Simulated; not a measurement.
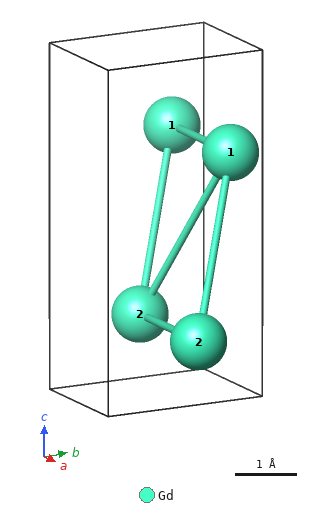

This is the input geometry for a relaxation of solid Gd (built on the hcp type) (coarse preliminary run). A ball-and-stick model of the cell of the calculation, repeated 2 × 1 × 1 with one cell outlined, seen slightly off an axis.

Method: DFT PBE+U, scalar-relativistic, plane waves, PAW.

Input
```yaml
crystal:
  lattice:
    - [3.64, 0.0, 0.0]
    - [-1.82, 3.1523324698, 0.0]
    - [0.0, 0.0, 5.78032]
  atoms:
    - { symbol: Gd, position: [0.3333333333, 0.6666666667, 0.75], spin: 8.24 }
    - { symbol: Gd, position: [0.6666666667, 0.3333333333, 0.25], spin: 8.24 }
basis:
  ecutwfc: 600
  ecutrho_ratio: 5
kpoints:
  mp_grid: { grid: [6, 6, 4] }
hamiltonian:
  xc: pbe
  hubbard: { sites: [{ species: Gd, l: f, u_eff: 6.0 }] }
scf:
  occupations: { method: gaussian, width: 0.05 }
  lower_state_search: "off"
output:
  forces: true
  stress: true
  eigenvalues: true
  populations: true
magnetization:
  spin_polarized: true
relax:
  f_tol: 0.04
  max_steps: 40
  cell: { stress_tol: 0.4, fix: [volume] }
checkpoint:
  read: start.run
  write: ck
  compress: false
  write_wavefunctions: false
  write_every: 100000
```

Run as
```bash
dft run input.yaml --threads 4 --pin off --max-ram 8192MiB --backend cpu --events-out ev --progress --plain --runs-dir out
```

Where does the relaxation end?

Answer. The energy falls by 0.5 meV per atom in 1 accepted move (2 points after the start). All forces vanish by symmetry, so only the cell relaxes. The pressure goes from 0.64 to 0.62 GPa. At 1 point the geometry stayed and the basis and grid were re-selected for the new cell (energy shift of less than 0.05 meV per atom at most each time). The atoms keep their places relative to the cell (all moves are under 0.005 Å). The drawn cell changes at constant volume: a = b 3.640 → 3.629 Å (−0.3 %), c 5.780 → 5.814 Å (+0.6 %). Some distances before and after: Gd1–Gd1 3.640 → 3.629 Å, Gd1–Gd2 3.573 → 3.583 Å. The space group stays P6_3/mmc (No. 194). The run took of the order of 18 core-seconds on a shared host.

The structure at the end:

```xyz
2
Lattice="3.6295 0.0000 0.0000 -1.8147 3.1432 0.0000 0.0000 0.0000 5.8138" Properties=species:S:1:pos:R:3 pbc="T T T"
Gd    0.0000    2.0955    4.3604
Gd    1.8147    1.0477    1.4535
```
